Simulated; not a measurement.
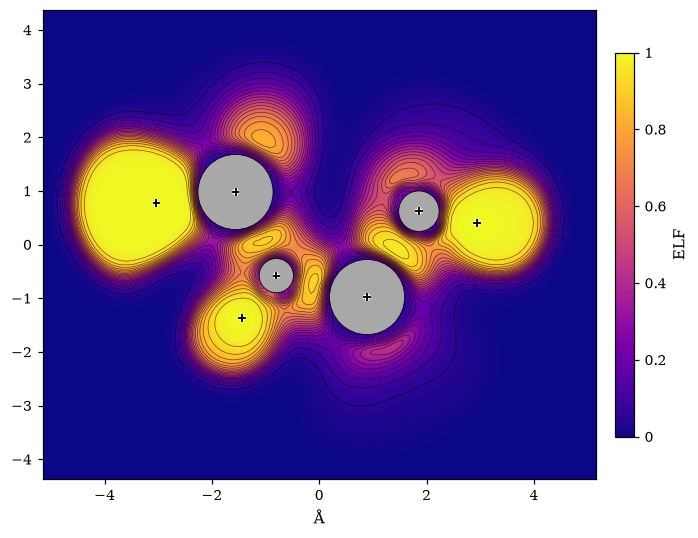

The electron localisation function on a plane through atoms (crosses mark nuclei in the plane; grey discs cover the cores).

All numbers below come from an electronic-structure code, isolated molecule in a Gaussian basis; Kohn-Sham density functional theory, functional PBE0.

Candidates:
A. C2H6BrSi2 (SMILES [CH+]1[CH-][SiH2][Br+][SiH2]1) (charge +1)
B. CH3BiCl2O (SMILES C[O][Bi]([Cl])[Cl])
C. CH9NSSi2

**Which candidate gave the map?**

Candidate C: CH9NSSi2 on the plane of atoms Si4, C1 and H7, which holds C, N, Si and H. Si–N (1.74 Å): the ELF peaks at about 0.90 between the atoms; a polar covalent bond. C–Si (1.87 Å): the ELF peaks at about 0.95 between the atoms; a shared electron pair.

Time and hardware: 3 timed runs behind this needed 6.9 to 12 s of wall time each, on 2 threads of AMD EPYC 7R43 (Zen 3) or Intel Xeon 6975P-C (Granite Rapids). Shared hosts; development build.
